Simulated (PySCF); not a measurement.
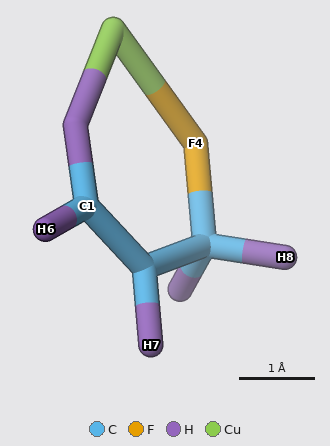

*The input geometry (stick view, seen at a tilt; atoms are numbered from 1 in the order of the input). Sticks mark near contacts.*

Bond lengths as drawn: Cu–F 2.07 Å, Cu–H 1.80 Å, C–C 1.32 to 1.49 Å, C–F 1.42 Å and C–H 1.07 to 1.12 Å.

**Geometry relaxation, with input and output: C$_{3}$H$_{5}$CuF (charge +1)**

System: C$_{3}$H$_{5}$CuF, charge +1.
Method: PBE0-D3(BJ)/def2-SVP geometry optimisation, gas phase (PySCF 2.14.0).

### Input
```
{"job": {"xc": "PBE0", "basis": "def2-SVP", "d3": "d3bj", "grid": 1, "kind": "geom"}, "charge": 1, "multiplicity": 1}
C      0.941687     0.407958     0.798118
C      0.336802    -0.009593    -0.295555
C     -1.105367    -0.337677    -0.468477
F     -1.839600    -0.143285     0.727034
H      0.429247     0.575490     1.779463
H      1.995092     0.619881     0.825888
H      0.907272    -0.150109    -1.204019
H     -1.576373     0.305206    -1.218302
H     -1.246028    -1.388126    -0.740789
Cu    -1.185601     0.513880     2.578758
```

The first line tells a small driver script what to run in PySCF; the rest is the geometry in Å.

Launch command:
```bash
OMP_NUM_THREADS=1 python <driver script> task.json out
```

### Log
```
step   0  E = -1856.51519761  max force = 0.017642
step   1  E = -1856.51669389  max force = 0.003999
step   2  E = -1856.51704679  max force = 0.002287
step   3  E = -1856.51738802  max force = 0.002818
step   4  E = -1856.51910739  max force = 0.009129
step   5  E = -1856.52069661  max force = 0.006408
step   6  E = -1856.52232438  max force = 0.026886
step   7  E = -1856.52507487  max force = 0.009946
step   8  E = -1856.52853743  max force = 0.010579
step   9  E = -1856.53061367  max force = 0.015546
step  10  E = -1856.53277918  max force = 0.017558
step  11  E = -1856.53460773  max force = 0.013145
step  12  E = -1856.53784193  max force = 0.004558
step  13  E = -1856.53446311  max force = 0.027880
step  14  E = -1856.53930834  max force = 0.010558
step  15  E = -1856.54067191  max force = 0.005809
step  16  E = -1856.54115689  max force = 0.004275
step  17  E = -1856.54119483  max force = 0.003172
step  18  E = -1856.54143377  max force = 0.000870
step  19  E = -1856.54145139  max force = 0.000476
step  20  E = -1856.54145794  max force = 0.000365
optimisation converged
```

### Trajectory as extended XYZ (Å, eV, eV/Å), 21 frames, from step=0 to step=20
```
10
Properties=species:S:1:pos:R:3:forces:R:3 step=0 energy=-50518.35169
C     0.9417    0.4080    0.7981   -0.3525   0.0851   0.5417
C     0.3368   -0.0096   -0.2956   -0.9072  -0.2112  -0.1142
C    -1.1054   -0.3377   -0.4685    0.2280   0.1257   0.2921
F    -1.8396   -0.1433    0.7270    0.0149   0.0747   0.2272
H     0.4293    0.5755    1.7795    0.3114   0.0117  -0.1324
H     1.9951    0.6199    0.8259    0.6201   0.1586   0.1379
H     0.9073   -0.1501   -1.2040    0.3725  -0.0348  -0.3973
H    -1.5764    0.3052   -1.2183   -0.0968   0.0937  -0.1731
H    -1.2460   -1.3881   -0.7408   -0.0492  -0.1995  -0.0894
Cu   -1.1856    0.5139    2.5788   -0.1413  -0.1041  -0.2925
10
Properties=species:S:1:pos:R:3:forces:R:3 step=1 energy=-50518.39241
C     0.9451    0.4304    0.8241    0.0934   0.0929  -0.0931
C     0.3299   -0.0617   -0.2478    0.1112  -0.0179  -0.0134
C    -1.0963   -0.4195   -0.4322   -0.0514   0.0514  -0.1857
F    -1.8707   -0.1715    0.7323   -0.0727  -0.2056  -0.1958
H     0.4842    0.6686    1.8035   -0.0754  -0.1015   0.1967
H     2.0171    0.6517    0.8342   -0.0828   0.0045  -0.0539
H     0.9381   -0.2468   -1.1443   -0.0607  -0.0049   0.0559
H    -1.5650    0.1772   -1.2318    0.0345  -0.0379   0.0091
H    -1.2214   -1.4885   -0.6674   -0.0207   0.0292   0.0820
Cu   -1.3019    0.8490    2.3129    0.1245   0.1897   0.1982
10
Properties=species:S:1:pos:R:3:forces:R:3 step=2 energy=-50518.40201
C     0.9419    0.4328    0.8270   -0.0341   0.0798  -0.0207
C     0.3287   -0.0591   -0.2464    0.0128  -0.0264  -0.0084
C    -1.0967   -0.4195   -0.4410   -0.0146   0.0018   0.0345
F    -1.8724   -0.1742    0.7237   -0.0496  -0.0698  -0.1075
H     0.4868    0.6561    1.8180   -0.0241  -0.1176   0.0629
H     2.0099    0.6622    0.8265   -0.0016   0.0148  -0.0100
H     0.9371   -0.2445   -1.1400    0.0037   0.0207  -0.0072
H    -1.5615    0.1701   -1.2463    0.0113  -0.0027   0.0014
H    -1.2219   -1.4900   -0.6627    0.0106  -0.0084   0.0091
Cu   -1.2930    0.8549    2.3244    0.0855   0.1079   0.0459
10
Properties=species:S:1:pos:R:3:forces:R:3 step=3 energy=-50518.41130
C     0.9335    0.4316    0.8326   -0.0409   0.0657   0.0026
C     0.3271   -0.0533   -0.2481   -0.0843  -0.0262   0.0324
C    -1.0957   -0.4258   -0.4462   -0.0003   0.0160   0.1377
F    -1.8759   -0.1757    0.7140    0.0105   0.0009  -0.0099
H     0.4862    0.6215    1.8367   -0.0007  -0.1449  -0.0044
H     1.9974    0.6743    0.8266    0.0384   0.0375   0.0205
H     0.9366   -0.2201   -1.1435    0.0289   0.0328  -0.0310
H    -1.5590    0.1556   -1.2571   -0.0032   0.0004  -0.0286
H    -1.2129   -1.4990   -0.6569    0.0115  -0.0230  -0.0179
Cu   -1.2783    0.8797    2.3252    0.0401   0.0408  -0.1012
10
Properties=species:S:1:pos:R:3:forces:R:3 step=4 energy=-50518.45808
C     0.9119    0.4219    0.8582   -0.3251  -0.0081   0.1106
C     0.3149   -0.0201   -0.2483   -0.1709  -0.0581  -0.0545
C    -1.0938   -0.4546   -0.4583    0.1051   0.1308   0.4695
F    -1.8899   -0.1844    0.6824    0.1175   0.1279   0.1743
H     0.4618    0.4321    1.8839    0.1820  -0.2221  -0.0431
H     1.9545    0.7364    0.8603    0.0910   0.0756   0.0562
H     0.9191   -0.0902   -1.1568    0.0840   0.0671  -0.1196
H    -1.5549    0.0850   -1.2958   -0.0315  -0.0031  -0.0950
H    -1.1704   -1.5383   -0.6239    0.0256  -0.0631  -0.0844
Cu   -1.1943    1.0010    2.2815   -0.0777  -0.0469  -0.4140
10
Properties=species:S:1:pos:R:3:forces:R:3 step=5 energy=-50518.50133
C     0.9018    0.4011    0.8644    0.0252   0.1574  -0.0571
C     0.3154   -0.0097   -0.2609   -0.1209  -0.0244   0.1090
C    -1.0898   -0.4599   -0.4409   -0.0145   0.1452  -0.0121
F    -1.8790   -0.1856    0.7005    0.1323  -0.0182   0.1344
H     0.4510    0.3789    1.8816    0.0862  -0.3295   0.1305
H     1.9434    0.7289    0.8892   -0.0164   0.0540  -0.0024
H     0.9142   -0.0399   -1.1803   -0.0251   0.0345   0.0250
H    -1.5702    0.0709   -1.2766    0.0098  -0.0538  -0.0494
H    -1.1501   -1.5453   -0.6169   -0.0334  -0.0081   0.0314
Cu   -1.1778    1.0494    2.2233   -0.0430   0.0429  -0.3093
10
Properties=species:S:1:pos:R:3:forces:R:3 step=6 energy=-50518.54562
C     0.8845    0.3148    0.9080    0.1448   0.5530  -0.3548
C     0.2901    0.0830   -0.2779    0.7304   0.1873  -0.0674
C    -1.0823   -0.4852   -0.3536   -0.2617   0.1980  -1.3825
F    -1.7898   -0.1913    0.8206   -0.6190  -1.2100  -0.3057
H     0.3044   -0.0059    1.7666    0.2099  -0.8166   1.1276
H     1.8901    0.7142    1.1222   -0.3209  -0.1505  -0.4357
H     0.8301    0.2670   -1.2288   -0.3092  -0.1264   0.3046
H    -1.6677   -0.0263   -1.1771    0.2141  -0.1101   0.1582
H    -1.0637   -1.5765   -0.5499   -0.1167   0.1434   0.4509
Cu   -0.9366    1.2948    1.7532    0.3282   1.3320   0.5049
10
Properties=species:S:1:pos:R:3:forces:R:3 step=7 energy=-50518.62047
C     0.8867    0.3527    0.8928    0.1784   0.4294  -0.0709
C     0.2990    0.0265   -0.2642    0.0399   0.0181   0.1002
C    -1.0892   -0.4731   -0.4155   -0.1279   0.0656  -0.4224
F    -1.8493   -0.2034    0.7388   -0.0797  -0.2720  -0.0202
H     0.4380    0.2079    1.8943    0.0341  -0.5114   0.2625
H     1.9127    0.7300    0.9493   -0.0874   0.0044  -0.0857
H     0.8722    0.1081   -1.2002   -0.0767  -0.0183   0.1330
H    -1.6103    0.0214   -1.2529    0.0705  -0.0490   0.0431
H    -1.1110   -1.5626   -0.5909   -0.0596   0.0332   0.1443
Cu   -1.0900    1.1813    2.0320    0.1085   0.3000  -0.0839
10
Properties=species:S:1:pos:R:3:forces:R:3 step=8 energy=-50518.71469
C     0.8665    0.3262    0.9167    0.1827   0.4902  -0.0148
C     0.2893    0.0543   -0.2649   -0.0266  -0.0187   0.1763
C    -1.0895   -0.4823   -0.4044   -0.1218   0.0621  -0.4356
F    -1.8287   -0.2139    0.7625   -0.2025  -0.4190  -0.1419
H     0.4083    0.0789    1.8945    0.0928  -0.5440   0.1884
H     1.8792    0.7315    1.0017   -0.0487  -0.0138  -0.0974
H     0.8485    0.2062   -1.2003   -0.0684  -0.0200   0.1349
H    -1.6324   -0.0092   -1.2396    0.0645  -0.0306   0.0413
H    -1.0902   -1.5738   -0.5696   -0.0397   0.0361   0.1487
Cu   -0.9921    1.2708    1.8866    0.1677   0.4576   0.0001
10
Properties=species:S:1:pos:R:3:forces:R:3 step=9 energy=-50518.77119
C     0.8848    0.3422    0.9375   -0.7994  -0.1066   0.1680
C     0.2705    0.0783   -0.2318    0.3497   0.0728  -0.5252
C    -1.1014   -0.4904   -0.4063    0.1607   0.1994   0.2685
F    -1.8345   -0.2305    0.7686   -0.3380  -0.4225  -0.1663
H     0.3717   -0.0331    1.8465    0.4277  -0.3136   0.4235
H     1.8907    0.7525    1.0524   -0.0362  -0.0273  -0.1405
H     0.8170    0.2579   -1.1643   -0.0152   0.0651  -0.0988
H    -1.6452   -0.0222   -1.2407    0.0727   0.0180  -0.0136
H    -1.0888   -1.5817   -0.5601    0.0277  -0.0090   0.0607
Cu   -0.9060    1.3157    1.7815    0.1503   0.5238   0.0236
10
Properties=species:S:1:pos:R:3:forces:R:3 step=10 energy=-50518.83011
C     0.8356    0.3169    0.9748   -0.2836  -0.4244   0.0194
C     0.2618    0.1143   -0.2352   -0.0540  -0.1298  -0.2274
C    -1.1008   -0.4987   -0.3981    0.2180   0.2341   0.4626
F    -1.8055   -0.2512    0.7996   -0.3170  -0.3846  -0.3983
H     0.3084   -0.1640    1.8303    0.5676  -0.2280   0.2633
H     1.8247    0.7474    1.1230    0.1642  -0.0662  -0.0495
H     0.8011    0.3553   -1.1542    0.0374   0.1365  -0.1361
H    -1.6616   -0.0435   -1.2241   -0.0473   0.0214  -0.0674
H    -1.0683   -1.5900   -0.5331    0.0657  -0.0618  -0.0397
Cu   -0.7364    1.4024    1.6004   -0.3509   0.9029   0.1733
10
Properties=species:S:1:pos:R:3:forces:R:3 step=11 energy=-50518.87987
C     0.8111    0.2861    1.0010    0.3600   0.1929   0.2988
C     0.2395    0.1046   -0.2135   -0.5377  -0.3214   0.2027
C    -1.1036   -0.5055   -0.4300    0.0086  -0.0107   0.5786
F    -1.8504   -0.3025    0.7406   -0.1780   0.0398  -0.0685
H     0.4615   -0.0965    2.0017    0.0512  -0.2419  -0.6759
H     1.8029    0.7322    1.0020    0.2552   0.0740   0.2356
H     0.7817    0.3839   -1.1183    0.1787   0.1234  -0.0816
H    -1.6381   -0.0480   -1.2695   -0.0979   0.0133  -0.1301
H    -1.0470   -1.5950   -0.5626    0.0851  -0.1049  -0.2125
Cu   -0.7988    1.4296    1.6319   -0.1253   0.2355  -0.1469
10
Properties=species:S:1:pos:R:3:forces:R:3 step=12 energy=-50518.96788
C     0.8328    0.2845    0.9999    0.0225  -0.0306   0.1066
C     0.2369    0.1274   -0.2108   -0.2019  -0.0046   0.1703
C    -1.1038   -0.5092   -0.3973   -0.0790   0.0786   0.1383
F    -1.8660   -0.3053    0.7641    0.1065  -0.0830  -0.1193
H     0.4148   -0.1769    1.9229    0.2097  -0.1631  -0.1960
H     1.8366    0.7131    1.0636   -0.0003   0.0134   0.0944
H     0.7598    0.4438   -1.1222   -0.0085   0.0163   0.0290
H    -1.6555   -0.0633   -1.2369    0.0085  -0.0479  -0.0666
H    -1.0150   -1.5971   -0.5517   -0.0133  -0.0136  -0.0321
Cu   -0.7818    1.4717    1.5518   -0.0441   0.2344  -0.1246
10
Properties=species:S:1:pos:R:3:forces:R:3 step=13 energy=-50518.87593
C     0.8185    0.2366    1.0555    0.3191  -0.8188  -0.1963
C     0.1982    0.2023   -0.1686    0.3824   0.1248  -0.5619
C    -1.1064   -0.5221   -0.3415    0.0040  -0.0413  -0.3452
F    -1.8303   -0.3449    0.8361   -0.1177  -0.2504  -0.0734
H     0.3201   -0.3861    1.8071    0.4647  -0.0649   0.5152
H     1.8111    0.6716    1.2308   -0.0903  -0.1468  -0.0426
H     0.6669    0.6586   -1.0542   -0.0074  -0.2205   0.0105
H    -1.7008   -0.1095   -1.1728    0.0553  -0.0566   0.0076
H    -0.9455   -1.6001   -0.5253   -0.0920   0.0408   0.1276
Cu   -0.5728    1.5825    1.1164   -0.9181   1.4336   0.5587
10
Properties=species:S:1:pos:R:3:forces:R:3 step=14 energy=-50519.00778
C     0.8314    0.2638    1.0290    0.0617  -0.3224  -0.0668
C     0.2144    0.1607   -0.1845    0.1058   0.2346  -0.1753
C    -1.1080   -0.5166   -0.3743   -0.0121   0.0031  -0.0581
F    -1.8557   -0.3323    0.7907   -0.0556  -0.1646  -0.0206
H     0.3848   -0.2805    1.8744    0.2671  -0.1622   0.2223
H     1.8288    0.7026    1.1423   -0.0507  -0.0649  -0.0137
H     0.7129    0.5422   -1.0865   -0.0320  -0.0378   0.0314
H    -1.6786   -0.0844   -1.2109    0.0653  -0.0416  -0.0246
H    -0.9811   -1.5993   -0.5498   -0.0522   0.0129   0.0508
Cu   -0.6899    1.5327    1.3530   -0.2974   0.5429   0.0547
10
Properties=species:S:1:pos:R:3:forces:R:3 step=15 energy=-50519.04489
C     0.8400    0.2475    1.0355   -0.0356  -0.0218  -0.2031
C     0.2003    0.1773   -0.1711    0.1299   0.2401  -0.0191
C    -1.1108   -0.5190   -0.3700   -0.0160  -0.0783  -0.1737
F    -1.8760   -0.3574    0.7833    0.0299  -0.0669   0.0239
H     0.4330   -0.3078    1.8842    0.0724  -0.2359   0.2987
H     1.8365    0.6920    1.1373   -0.0674  -0.0203  -0.0339
H     0.6883    0.5877   -1.0665   -0.0411  -0.0425   0.0252
H    -1.6771   -0.1005   -1.2170    0.0525  -0.0155   0.0103
H    -0.9570   -1.5975   -0.5532   -0.0640   0.0155   0.0748
Cu   -0.7183    1.5665    1.3209   -0.0607   0.2256  -0.0030
10
Properties=species:S:1:pos:R:3:forces:R:3 step=16 energy=-50519.05808
C     0.8320    0.2177    1.0528    0.0264   0.0563  -0.1366
C     0.1774    0.2150   -0.1530    0.0779  -0.0448   0.0836
C    -1.1123   -0.5243   -0.3625    0.0088  -0.1142  -0.2198
F    -1.8810   -0.3862    0.7872    0.0124   0.0226   0.0138
H     0.4653   -0.3812    1.8959    0.0151  -0.0890   0.0345
H     1.8225    0.6751    1.1515   -0.0257   0.0056   0.0015
H     0.6508    0.6738   -1.0316    0.0004  -0.0562   0.0022
H    -1.6793   -0.1270   -1.2182   -0.0130   0.0069   0.0249
H    -0.9278   -1.5986   -0.5414   -0.0222   0.0240   0.0560
Cu   -0.6888    1.6244    1.2028   -0.0803   0.1889   0.1401
10
Properties=species:S:1:pos:R:3:forces:R:3 step=17 energy=-50519.05911
C     0.8293    0.2233    1.0468    0.0180   0.0754   0.1320
C     0.1795    0.2050   -0.1559   -0.0822  -0.0670   0.0843
C    -1.1104   -0.5255   -0.3839   -0.0542  -0.0375   0.0345
F    -1.9017   -0.3725    0.7519    0.0593   0.0651   0.0051
H     0.5097   -0.3831    1.9111   -0.0764   0.0307  -0.1631
H     1.8103    0.7010    1.1235    0.0473   0.0169   0.0219
H     0.6625    0.6489   -1.0350   -0.0041   0.0651  -0.0045
H    -1.6603   -0.1301   -1.2502   -0.0062   0.0100  -0.0075
H    -0.9370   -1.6038   -0.5397    0.0179  -0.0068  -0.0067
Cu   -0.7230    1.6256    1.3149    0.0806  -0.1521  -0.0960
10
Properties=species:S:1:pos:R:3:forces:R:3 step=18 energy=-50519.06562
C     0.8302    0.2238    1.0466   -0.0316   0.0081  -0.0073
C     0.1828    0.2083   -0.1585   -0.0057   0.0296   0.0170
C    -1.1085   -0.5252   -0.3756   -0.0337  -0.0155  -0.0325
F    -1.8890   -0.3682    0.7671    0.0442   0.0211  -0.0030
H     0.4739   -0.3952    1.8814    0.0080  -0.0129   0.0447
H     1.8143    0.6923    1.1479    0.0083  -0.0049  -0.0019
H     0.6597    0.6595   -1.0381   -0.0091   0.0196  -0.0017
H    -1.6677   -0.1302   -1.2367    0.0076  -0.0010  -0.0037
H    -0.9334   -1.6029   -0.5344   -0.0044  -0.0039   0.0163
Cu   -0.7034    1.6265    1.2837    0.0165  -0.0402  -0.0279
10
Properties=species:S:1:pos:R:3:forces:R:3 step=19 energy=-50519.06610
C     0.8293    0.2212    1.0497   -0.0030  -0.0006  -0.0051
C     0.1793    0.2105   -0.1552    0.0245   0.0122  -0.0170
C    -1.1099   -0.5265   -0.3764   -0.0001  -0.0117  -0.0153
F    -1.8872   -0.3699    0.7673   -0.0124   0.0132   0.0150
H     0.4766   -0.3948    1.8891    0.0062  -0.0143  -0.0013
H     1.8151    0.6880    1.1477   -0.0087   0.0003  -0.0008
H     0.6543    0.6686   -1.0327    0.0007  -0.0034   0.0059
H    -1.6691   -0.1321   -1.2378    0.0058  -0.0018   0.0018
H    -0.9327   -1.6042   -0.5342   -0.0010   0.0035   0.0111
Cu   -0.6967    1.6280    1.2658   -0.0120   0.0025   0.0058
10
Properties=species:S:1:pos:R:3:forces:R:3 step=20 energy=-50519.06627
C     0.8283    0.2201    1.0492    0.0044   0.0016  -0.0005
C     0.1798    0.2122   -0.1562   -0.0007  -0.0044   0.0044
C    -1.1093   -0.5261   -0.3766   -0.0048  -0.0034  -0.0152
F    -1.8890   -0.3670    0.7657    0.0063   0.0188   0.0040
H     0.4761   -0.4007    1.8855    0.0041  -0.0037  -0.0006
H     1.8132    0.6878    1.1496    0.0001  -0.0002   0.0017
H     0.6552    0.6713   -1.0328   -0.0021   0.0037   0.0019
H    -1.6675   -0.1341   -1.2397    0.0019  -0.0023  -0.0015
H    -0.9316   -1.6040   -0.5304   -0.0001   0.0003   0.0069
Cu   -0.6962    1.6293    1.2692   -0.0092  -0.0103  -0.0012
```

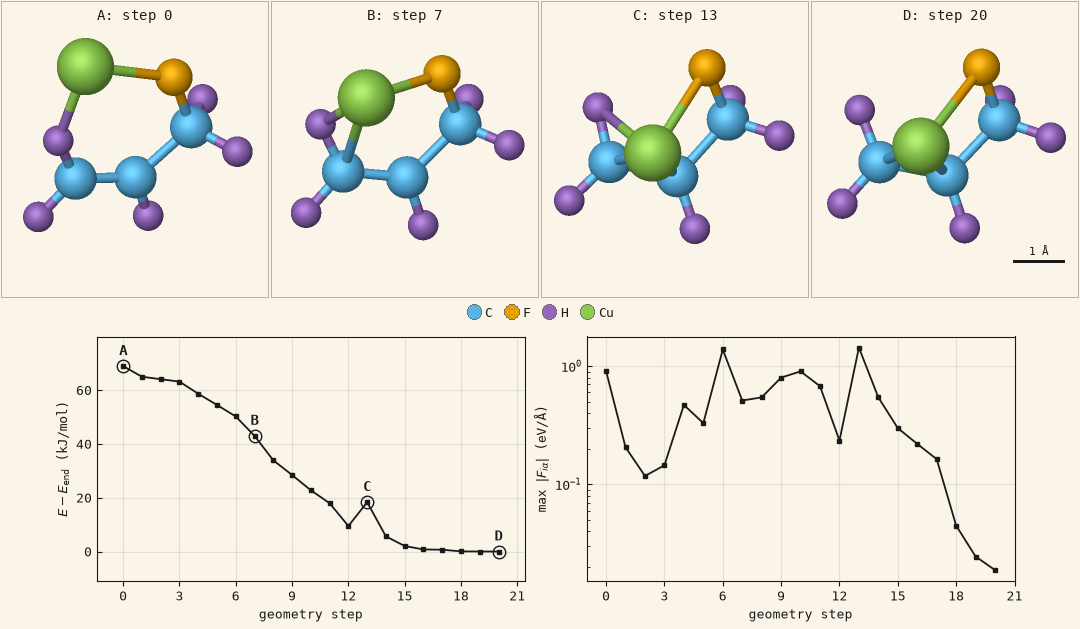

*Frames of the relaxation (ball-and-stick view, seen at a tilt) above the curves, on which the letters mark them (steps are counted from 0).*

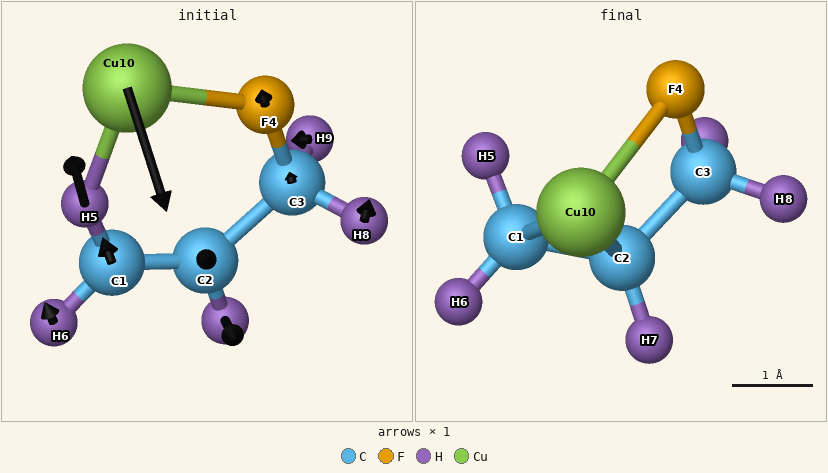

*Before (left) and after (right) the relaxation, at one scale (ball-and-stick view, seen at a tilt). The black arrows give the displacements, at true length.*

After 20 geometry steps the energy has fallen by 68.9 kJ/mol. Largest force component: 0.91 eV/Å at the start, 0.019 eV/Å at the end. Cu10 moves most after the best rigid fit: 1.65 Å. By element the largest moves are Cu 1.65 Å, H 1.14 Å, C 0.36 Å, F 0.24 Å. Among the contacts that change: C2–Cu10 3.294 → 2.193 Å, C1–Cu10 2.776 → 2.088 Å, H5–Cu10 1.803 → 2.424 Å, F4–Cu10 2.071 → 2.379 Å. New bonds form: C1–Cu10 (2.78 → 2.09 Å), C2–Cu10 (3.29 → 2.19 Å). Bonds break: H5–Cu10 (1.80 → 2.42 Å). Among the angles that change: C3–F4–Cu10 129.4° → 89.4°, C1–C2–C3 127.6° → 122.6°, C3–C2–H7 112.6° → 117.4°. (Atoms are counted from 1 in the order of the input.)

### Results in brief

| quantity | value |
| --- | --- |
| outcome | converged |
| total energy | −1856.541458 hartree |
| point group | C1 |
| hardware | 1 CPU thread, shared host |
| wall time | 3 min |
| peak memory | 0.67 GiB |

Hardware used: one thread of Arm Neoverse N1. The machine was shared with other jobs.
